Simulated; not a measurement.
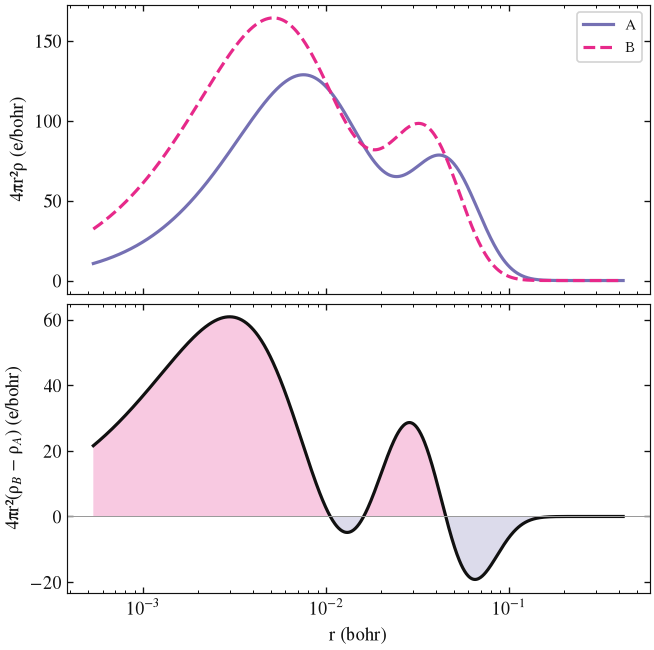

Two nuclei with the same 6 electrons, [He] 2s2 2p2, were computed: Ds¹⁰⁴⁺; Pu⁸⁸⁺. Method: scalar-relativistic Kohn-Sham, LDA (Slater exchange, Perdew-Wang correlation), spin-unpolarised, spherical densities, point nucleus; computed with the in-house radial solver.

The plot shows both radial densities and the radial density of run B less that of run A; on the logarithmic r axis, areas aren't charges.

> Assign A and B and describe the change of the density.

A is Pu⁸⁸⁺; B is Ds¹⁰⁴⁺. B holds 0.86 electrons more than A where the difference is positive (most at r = 0.0030 bohr) and 0.86 electrons fewer where it is negative (most at r = 0.065 bohr), with no net change. The larger nuclear charge draws every shell in.

Time and hardware: of two timed runs behind this, the shorter took 0.07 s of wall time and the longer 0.08 s, on one thread (processor not recorded).
